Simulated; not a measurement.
## Run report: GeSi, geometry relaxation (part 1 of 3)

System: GeSi (10 atoms in the cell).
Method: DFT PBE, scalar-relativistic, plane waves, PAW, no spin polarisation.

The run did not end well. It belongs to a series of runs on one base structure; here: armchair ribbon, 5 formula units a period. Figures and captions count atoms from 1; the log counts them from 0 in places.

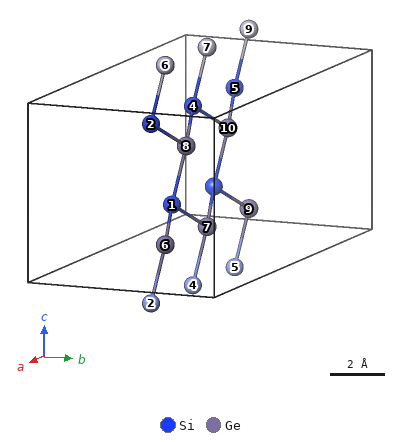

The starting structure (ball-and-stick view of the cell of the calculation, with the vacuum cut short, seen slightly off an axis; neighbours outside the cell are drawn fainter; atoms are numbered from 1 in the order of the input). An atom can appear more than once, as a periodic image.

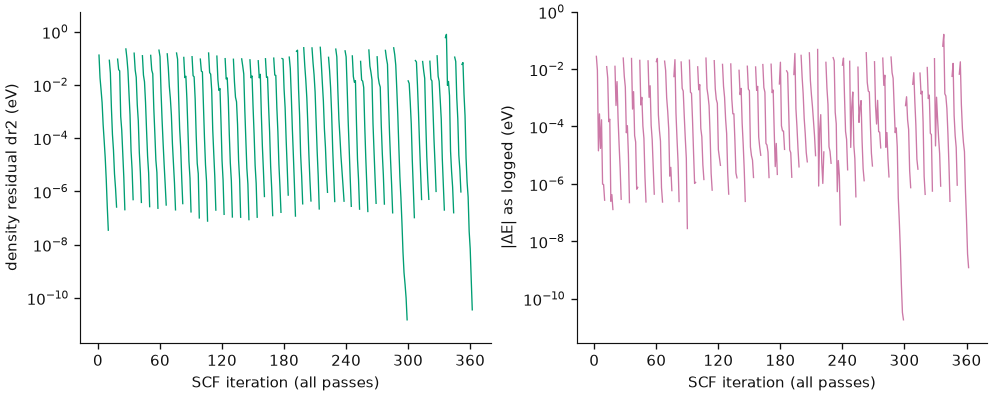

Convergence of the self-consistent field: density residual dr2 and size of the energy change against the SCF iteration. The dotted lines part the SCF passes of the relaxation: geometry steps, rejected trials and re-solves on a re-selected basis. The 45 passes take 7 to 14 iterations each, 362 in all.

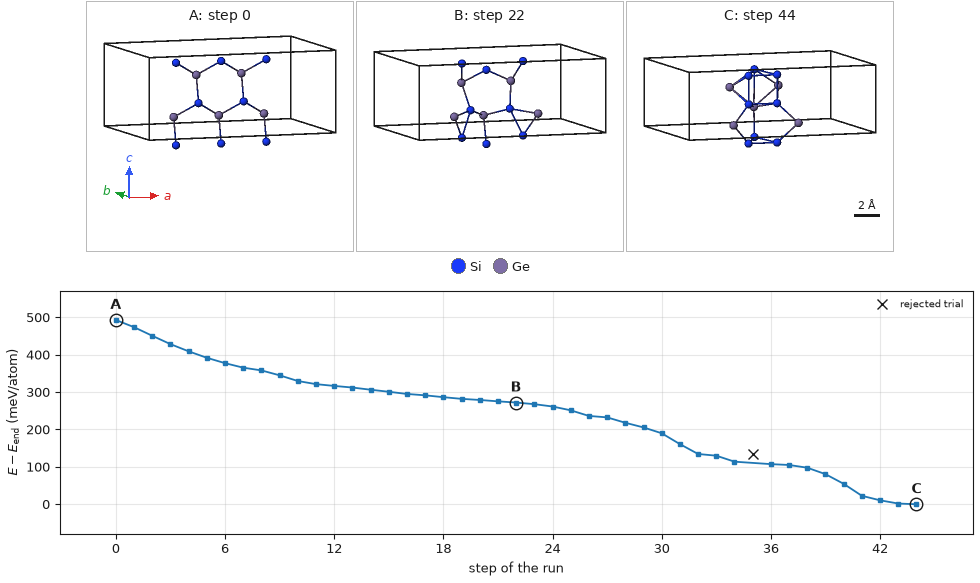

Frames of the relaxation (ball-and-stick view of the cell of the calculation, with the vacuum cut short, with bonded neighbours outside it, seen slightly off an axis) above the curves, on which the letters mark them (the first geometry is step 0 here and step 1 in the log).

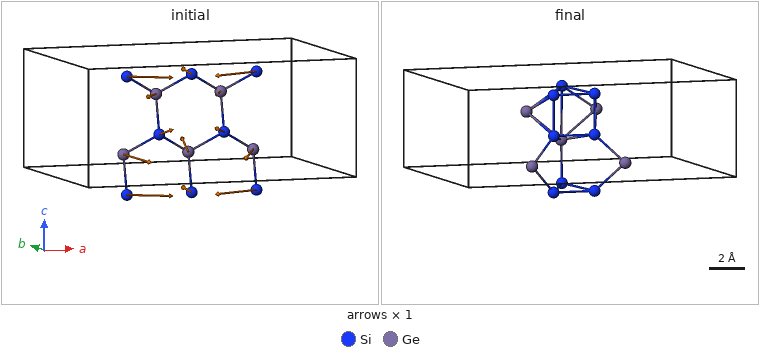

Before (left) and after (right) the relaxation, at one scale (ball-and-stick view of the cell of the calculation, with the vacuum cut short, with bonded neighbours outside it, seen slightly off an axis). The orange arrows give the displacements (without the part carried along by the change of the cell), at true length. The relaxation stopped without meeting its thresholds, so the last structure isn't shown to be converged. After 44 geometry steps the energy has fallen by 493 meV per atom. Largest force component: 0.38 eV/Å at the start, 0.42 eV/Å at the end. The line search rejected the trial step at point 35 (counted from 0) and went back. The largest moves relative to the cell, 2.73 Å, are those of Si2 and Si5. By element the largest moves are Si 2.73 Å, Ge 2.12 Å. Along the periodic axis the drawn cell goes c 6.828 → 5.611 Å (−17.8 %). Distances before and after: Si2–Si5 7.884 → 2.497 Å, Si1–Si2 3.942 → 2.357 Å, Si2–Si4 3.942 → 2.441 Å, Si1–Si3 3.942 → 2.470 Å. New bonds form: Ge7–Ge10 (3.94 → 2.73 Å), Ge7–Ge8 (3.94 → 2.73 Å), Si1–Si2 (3.94 → 2.36 Å), Si1–Si3 (3.94 → 2.47 Å). Among the angles that change: Si1–Ge8–Si2 114.1° → 53.1°, Si2–Ge8–Si4 114.1° → 56.5°, Si1–Ge7–Si3 114.1° → 56.6°. (Atoms are counted from 1 in the order of the input.)

The input that produced these results follows, with the program's output.

## Input
```yaml
crystal:
  lattice:
    - [16.9, 0.0, 0.0]
    - [0.0, 9.9, 0.0]
    - [0.0, 0.0, 6.8278463577]
  atoms:
    - { symbol: Si, position: [0.6166289625, 0.4707655, 0.3333333333] }
    - { symbol: Si, position: [0.733257925, 0.4707655, 0.8333333333] }
    - { symbol: Si, position: [0.3833710375, 0.4707655, 0.3333333333] }
    - { symbol: Si, position: [0.5, 0.4707655, 0.8333333333] }
    - { symbol: Si, position: [0.266742075, 0.4707655, 0.8333333333] }
    - { symbol: Ge, position: [0.733257925, 0.5292345, 0.1666666667] }
    - { symbol: Ge, position: [0.5, 0.5292345, 0.1666666667] }
    - { symbol: Ge, position: [0.6166289625, 0.5292345, 0.6666666667] }
    - { symbol: Ge, position: [0.266742075, 0.5292345, 0.1666666667] }
    - { symbol: Ge, position: [0.3833710375, 0.5292345, 0.6666666667] }
basis:
  ecutwfc: 420
kpoints:
  mp_grid: { grid: [1, 1, 8] }
hamiltonian:
  xc: pbe
scf:
  occupations: { method: gaussian, width: 0.05 }
output:
  forces: true
  stress: true
  eigenvalues: true
  populations: true
  write_density: true
  write_potential: true
  elf: true
  volumetric_format: npy
relax:
  adjacent_minimum: "off"
  f_tol: 0.02
  max_steps: 45
  cell: { fix: [a, b, alpha, beta, gamma], stress_tol: 0.03 }
```

Launch command:
```bash
dft run input.yaml --threads 4 --pin off --max-ram 11264MiB --backend cpu --events-out ev --progress --plain --runs-dir out
```

## Output
```
Engine: dft, aarch64-unknown-linux-gnu
Pseudopotentials: kind: paw
Pseudopotential: Si, paw, valence charge 4, recommended cutoff 420 eV (normal), Si.paw
Pseudopotential: Ge, paw, valence charge 14, recommended cutoff 420 eV (normal), Ge.paw
Functional definition: PBE
  parameter kappa = 0.804
  parameter beta = 0.06672455060314922
  exchange = pbe_x(kappa = kappa, mu = beta*pi^2/3)
  correlation = pbe_c(beta = beta)
Crystal: 10 atoms, lattice volume = 1142.367 Å³
Basis set: ecut = 420 eV, 22355 PW (Γ), exchange–correlation on 240×144×96 points (8 copies of the dense FFT grid, shifted against one another)
Bands: 55, of which v1, the nominal top of the filled ones, is band 45 counted from 1 (44 counted from 0)
Symmetry: 2 space group operations
Space group: Pm (ITA 6), of the structure as read, at distance tolerance 1.0e-4 Å
k-points: 5 of 8 (time reversal used)
Non-local potential: Si, projectors of the file, l = 0: 2, l = 1: 2, l = 2: 2
Non-local potential: Ge, projectors of the file, l = 0: 2, l = 1: 2, l = 2: 3, l = 3: 1
PAW form: soft (Blöchl's): semilocal exchange-correlation on the pseudo side does not see the compensation charge
PAW one-centre angular grid: Si, 110 points (default); XC on 64 Gauss nodes
PAW one-centre angular grid: Ge, 590 points (default); XC on 64 Gauss nodes
Initial density: superposition of atomic densities (neutral atoms: chi_scale 0, normalization atom), corrected by the library's trained network
Initial wavefunctions: pseudopotential atomic-orbital guess
Functional: x = pbe(κ = 0.804, μ = 0.2195149727645171), c = pbe(β = 0.06672455060314922)
SCF iter   1: F=—  HF=-24643.417145 eV  |F-HF|=—  |Δ(HF+E_count)|=         —  Δρ=2.18e-3  dr2=1.31e-1  ethr=1.77e-3  ⟨swp⟩=7.2  Hψ=1114  notcnv=0  defer=2
preconditioner: auto → LDOS  [metal: Δε(μ)=0.048 eV  Ē_g=6.280 eV  σ=0.050 eV  W_gap=0.50  n_scr=106 (ndim 8)  ℏωp=6.9 eV  f_vac=0.672  D(μ)=16.14/eV (n_scr^D=78)  β→1.0]
SCF iter   2: F=—  HF=-24643.389588 eV  |F-HF|=—  |Δ(HF+E_count)|=   2.76e-2  Δρ=1.15e-3  dr2=1.83e-2  ethr=1.46e-4  ⟨swp⟩=3.0  Hψ=468  notcnv=0  defer=17
SCF iter   3: F=—  HF=-24643.398671 eV  |F-HF|=—  |Δ(HF+E_count)|=   9.08e-3  Δρ=4.58e-4  dr2=6.42e-3  ethr=2.04e-5  ⟨swp⟩=2.0  Hψ=516  notcnv=0  defer=17
SCF iter   4: F=—  HF=-24643.398685 eV  |F-HF|=—  |Δ(HF+E_count)|=   1.41e-5  Δρ=2.36e-4  dr2=2.14e-3  ethr=7.13e-6  ⟨swp⟩=2.0  Hψ=451  notcnv=0  defer=17
SCF iter   5: F=—  HF=-24643.398412 eV  |F-HF|=—  |Δ(HF+E_count)|=   2.73e-4  Δρ=8.55e-5  dr2=3.21e-4  ethr=2.38e-6  ⟨swp⟩=2.0  Hψ=417  notcnv=0  defer=17
SCF iter   6: F=—  HF=-24643.398395 eV  |F-HF|=—  |Δ(HF+E_count)|=   1.71e-5  Δρ=3.85e-5  dr2=7.95e-5  ethr=3.56e-7  ⟨swp⟩=2.6  Hψ=487  notcnv=0  defer=17
SCF iter   7: F=—  HF=-24643.398564 eV  |F-HF|=—  |Δ(HF+E_count)|=   1.70e-4  Δρ=2.02e-5  dr2=1.86e-5  ethr=8.84e-8  ⟨swp⟩=1.8  Hψ=262  notcnv=0  defer=17
SCF iter   8: F=—  HF=-24643.398565 eV  |F-HF|=—  |Δ(HF+E_count)|=   9.78e-7  Δρ=9.12e-6  dr2=2.81e-6  ethr=2.06e-8  ⟨swp⟩=2.0  Hψ=287  notcnv=0  defer=17
SCF iter   9: F=—  HF=-24643.398566 eV  |F-HF|=—  |Δ(HF+E_count)|=   9.45e-7  Δρ=3.54e-6  dr2=2.65e-7  ethr=3.12e-9  ⟨swp⟩=2.0  Hψ=321  notcnv=0  defer=17
SCF iter  10: F=-24643.398567 eV  HF=-24643.398567 eV  |F-HF|=1.64e-8  |Δ(HF+E_count)|=   2.68e-7  Δρ=1.31e-6  dr2=3.45e-8  ethr=1.11e-10  ⟨swp⟩=17.8  Hψ=2369  notcnv=0
SCF 1 converged in 10 iterations: F = -24643.398567 eV  dr2 = 3.45e-8
  greatest PAW one-centre occupation: 0.998 electrons in one spin orbital (limit 2), on the Ge atom at site 8 (counted from 0), in its partial waves of l = 2
relax step   1: F+E_penalty+E_count = -24643.39856659 eV  Δ(F+E_penalty+E_count) = +0.000e0 eV  max|allowed force component| = 3.811e-1 eV/Å  Δτ_max = 0.0000 Å  P = +0.022 GPa  Ω = 1142.367 Å³  fix = [a, b, alpha, beta, gamma]  reactions: a +0.092, b +0.100 GPa; alpha +0.024 GPa/rad  (10 SCF iters, dr2 threshold 1.00e-7 eV, accepted)
Crystal: 10 atoms, lattice volume = 1135.281 Å³
Basis set: ecut = 420 eV, 22171 PW (Γ), exchange–correlation on 240×144×96 points (8 copies of the dense FFT grid, shifted against one another)
Initial density: handed on by an earlier stage of this run
Initial wavefunctions: those handed on with the density
iter 1 solved again at ethr=9.17e-5 eV; its pass at ethr=3.10e-3 eV (dr2=8.25e-2 eV) is discarded
SCF iter   1: F=—  HF=-24643.607232 eV  |F-HF|=—  |Δ(HF+E_count)|=         —  Δρ=2.47e-3  dr2=8.36e-2  ethr=9.17e-5  ⟨swp⟩=2.4  Hψ=1267  notcnv=0
preconditioner: auto → LDOS  [metal: Δε(μ)=0.039 eV  Ē_g=6.272 eV  σ=0.050 eV  W_gap=0.42  n_scr=106 (ndim 8)  ℏωp=7.0 eV  f_vac=0.666  D(μ)=9.29/eV (n_scr^D=38)  β→1.0]
SCF iter   2: F=—  HF=-24643.595170 eV  |F-HF|=—  |Δ(HF+E_count)|=   1.21e-2  Δρ=1.32e-3  dr2=2.77e-2  ethr=9.17e-5  ⟨swp⟩=3.0  Hψ=511  notcnv=0
SCF iter   3: F=—  HF=-24643.590334 eV  |F-HF|=—  |Δ(HF+E_count)|=   4.84e-3  Δρ=2.48e-4  dr2=1.38e-3  ethr=3.08e-5  ⟨swp⟩=2.0  Hψ=475  notcnv=0
SCF iter   4: F=—  HF=-24643.590480 eV  |F-HF|=—  |Δ(HF+E_count)|=   1.46e-4  Δρ=7.75e-5  dr2=1.38e-4  ethr=1.54e-6  ⟨swp⟩=2.0  Hψ=358  notcnv=0
SCF iter   5: F=—  HF=-24643.590659 eV  |F-HF|=—  |Δ(HF+E_count)|=   1.78e-4  Δρ=3.65e-5  dr2=3.53e-5  ethr=1.53e-7  ⟨swp⟩=2.0  Hψ=427  notcnv=0
SCF iter   6: F=—  HF=-24643.590658 eV  |F-HF|=—  |Δ(HF+E_count)|=   2.46e-7  Δρ=1.09e-5  dr2=4.47e-6  ethr=3.92e-8  ⟨swp⟩=2.0  Hψ=427  notcnv=0
SCF iter   7: F=—  HF=-24643.590659 eV  |F-HF|=—  |Δ(HF+E_count)|=   4.20e-7  Δρ=5.32e-6  dr2=1.29e-6  ethr=1.11e-9  ⟨swp⟩=13.4  Hψ=2316  notcnv=0
SCF iter   8: F=-24643.590659 eV  HF=-24643.590659 eV  |F-HF|=2.09e-7  |Δ(HF+E_count)|=   1.27e-7  Δρ=2.20e-6  dr2=2.55e-7  ethr=1.11e-9  ⟨swp⟩=11.0  Hψ=2093  notcnv=0
SCF 2 converged in 8 iterations: F = -24643.590659 eV  dr2 = 2.55e-7
relax step   2: F+E_penalty+E_count = -24643.59065868 eV  Δ(F+E_penalty+E_count) = -1.921e-1 eV  max|allowed force component| = 3.556e-1 eV/Å  Δτ_max = 0.1098 Å  P = +0.006 GPa  Ω = 1135.281 Å³  energy of the carried Pulay correction = +1.923e-4 eV  fix = [a, b, alpha, beta, gamma]  reactions: a +0.103, b +0.119 GPa; alpha +0.068 GPa/rad  (8 SCF iters, dr2 threshold 1.00e-6 eV, accepted)
[... from here on the SCF iterations and repeated set-up lines of each step are left out, up to the last step ...]
SCF 3 converged in 8 iterations: F = -24643.820896 eV  dr2 = 2.03e-7
relax step   3: F+E_penalty+E_count = -24643.82089594 eV  Δ(F+E_penalty+E_count) = -2.302e-1 eV  max|allowed force component| = 3.488e-1 eV/Å  Δτ_max = 0.1276 Å  P = -0.011 GPa  Ω = 1126.195 Å³  energy of the carried Pulay correction = +4.406e-4 eV  fix = [a, b, alpha, beta, gamma]  reactions: a +0.014, b +0.099 GPa; alpha +0.097 GPa/rad  (8 SCF iters, dr2 threshold 1.00e-6 eV, accepted)
SCF 4 converged in 8 iterations: F = -24644.044384 eV  dr2 = 4.85e-7
relax step   4: F+E_penalty+E_count = -24644.04438433 eV  Δ(F+E_penalty+E_count) = -2.235e-1 eV  max|allowed force component| = 4.237e-1 eV/Å  Δτ_max = 0.1951 Å  P = -0.166 GPa  Ω = 1121.895 Å³  energy of the carried Pulay correction = +5.589e-4 eV  fix = [a, b, alpha, beta, gamma]  reactions: a -0.275, b -0.041 GPa; alpha +0.117 GPa/rad  (8 SCF iters, dr2 threshold 1.00e-6 eV, accepted)
SCF 5 converged in 8 iterations: F = -24644.237142 eV  dr2 = 3.81e-7
relax step   5: F+E_penalty+E_count = -24644.23714208 eV  Δ(F+E_penalty+E_count) = -1.928e-1 eV  max|allowed force component| = 3.561e-1 eV/Å  Δτ_max = 0.1954 Å  P = -0.167 GPa  Ω = 1122.087 Å³  energy of the carried Pulay correction = +5.536e-4 eV  fix = [a, b, alpha, beta, gamma]  reactions: a -0.247, b -0.073 GPa; alpha +0.049 GPa/rad  (8 SCF iters, dr2 threshold 1.00e-6 eV, accepted)
SCF 6 converged in 8 iterations: F = -24644.410110 eV  dr2 = 2.65e-7
relax step   6: F+E_penalty+E_count = -24644.41010993 eV  Δ(F+E_penalty+E_count) = -1.730e-1 eV  max|allowed force component| = 2.823e-1 eV/Å  Δτ_max = 0.1947 Å  P = -0.106 GPa  Ω = 1120.957 Å³  energy of the carried Pulay correction = +5.847e-4 eV  fix = [a, b, alpha, beta, gamma]  reactions: a -0.076, b -0.046 GPa; alpha -0.013 GPa/rad  (8 SCF iters, dr2 threshold 1.00e-6 eV, accepted)
SCF 7 converged in 8 iterations: F = -24644.553898 eV  dr2 = 2.30e-7
relax step   7: F+E_penalty+E_count = -24644.55389814 eV  Δ(F+E_penalty+E_count) = -1.438e-1 eV  max|allowed force component| = 2.563e-1 eV/Å  Δτ_max = 0.1932 Å  P = -0.101 GPa  Ω = 1115.557 Å³  energy of the carried Pulay correction = +7.340e-4 eV  fix = [a, b, alpha, beta, gamma]  reactions: a +0.041, b -0.075 GPa; alpha +0.004 GPa/rad  (8 SCF iters, dr2 threshold 1.00e-6 eV, accepted)
SCF 8 converged in 8 iterations: F = -24644.674725 eV  dr2 = 3.04e-7
relax step   8: F+E_penalty+E_count = -24644.67472487 eV  Δ(F+E_penalty+E_count) = -1.208e-1 eV  max|allowed force component| = 2.803e-1 eV/Å  Δτ_max = 0.1949 Å  P = +0.058 GPa  Ω = 1105.665 Å³  energy of the carried Pulay correction = +1.009e-3 eV  fix = [a, b, alpha, beta, gamma]  reactions: a +0.225, b +0.026 GPa; alpha -0.091 GPa/rad  (8 SCF iters, dr2 threshold 1.00e-6 eV, accepted)
SCF 9 converged in 9 iterations: F = -24644.747947 eV  dr2 = 2.00e-7
relax step   9: F+E_penalty+E_count = -24644.74794737 eV  Δ(F+E_penalty+E_count) = -7.322e-2 eV  max|allowed force component| = 4.044e-1 eV/Å  Δτ_max = 0.1930 Å  P = -0.044 GPa  Ω = 1095.520 Å³  energy of the carried Pulay correction = +1.294e-3 eV  fix = [a, b, alpha, beta, gamma]  reactions: a +0.189, b -0.053 GPa; alpha +0.010 GPa/rad  (9 SCF iters, dr2 threshold 1.00e-6 eV, accepted)
SCF 10 converged in 7 iterations: F = -24644.879192 eV  dr2 = 3.44e-7
relax step  10: F+E_penalty+E_count = -24644.87919222 eV  Δ(F+E_penalty+E_count) = -1.312e-1 eV  max|allowed force component| = 4.143e-1 eV/Å  Δτ_max = 0.2000 Å  P = -0.148 GPa  Ω = 1079.275 Å³  energy of the carried Pulay correction = +1.755e-3 eV  fix = [a, b, alpha, beta, gamma]  reactions: a +0.091, b -0.050 GPa; alpha +0.106 GPa/rad  (7 SCF iters, dr2 threshold 1.00e-6 eV, accepted)
SCF 11 converged in 8 iterations: F = -24645.031519 eV  dr2 = 1.68e-7
relax step  11: F+E_penalty+E_count = -24645.03151872 eV  Δ(F+E_penalty+E_count) = -1.523e-1 eV  max|allowed force component| = 1.474e-1 eV/Å  Δτ_max = 0.1953 Å  P = -0.189 GPa  Ω = 1059.007 Å³  energy of the carried Pulay correction = +2.341e-3 eV  fix = [a, b, alpha, beta, gamma]  reactions: a -0.064, b -0.025 GPa; alpha +0.042 GPa/rad  (8 SCF iters, dr2 threshold 1.00e-6 eV, accepted)
SCF 12 converged in 8 iterations: F = -24645.115307 eV  dr2 = 9.96e-8
```

The PBE cell relaxation behind this (10 atoms in its input) lasted 7.8 min of wall time on 4 threads of Arm Neoverse V1, with a peak memory of 1.6 GiB. The host was shared with other jobs. The program was a development build.
